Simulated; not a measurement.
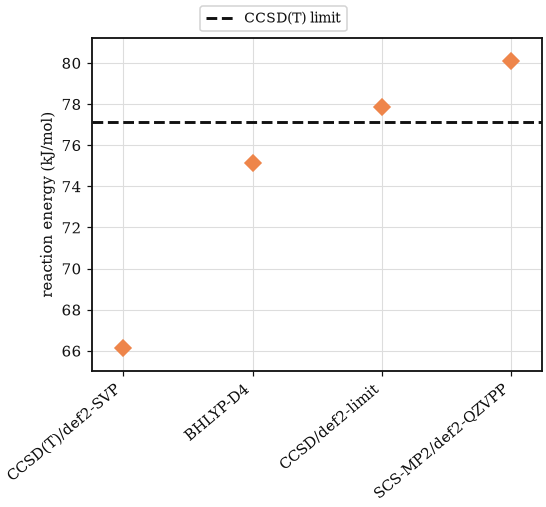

Electronic reaction energy of SiHOF₃ (O[Si](F)(F)F) + BNH₂Br₂ (NB(Br)Br) → SiNH₃OF₂ (N[Si](O)(F)F) + BBr₂F (FB(Br)Br) (SMILES in brackets) at several levels (functionals in def2-TZVPP unless a basis is named), isolated molecules at PBE0-D4 triple-zeta geometries, minima by their frequencies, no zero-point or thermal terms. The line is frozen-core CCSD(T) at the basis limit (MP2 extrapolated from triple and quadruple zeta, plus CCSD(T) less MP2 in a smaller set). The distance of CCSD(T)/def2-SVP and SCS-MP2/def2-QZVPP to the limit includes basis error.

Question: What range do the values span, the line included?

Answer: From 66.1 kJ/mol (CCSD(T)/def2-SVP) to 80.1 kJ/mol (SCS-MP2/def2-QZVPP).

Question: Give the values.

Answer:
```tsv
level	kJ/mol	less CCSD(T) limit
CCSD(T)/def2-SVP	66.1	−11.0
BHLYP-D4	75.1	−2.0
CCSD/def2-limit	77.8	0.7
SCS-MP2/def2-QZVPP	80.1	3.0
CCSD(T) limit	77.1	0.0
```

Note: no scalar relativity up to krypton; outer-core shells are correlated without core-valence functions, which makes the correlated values less sure.
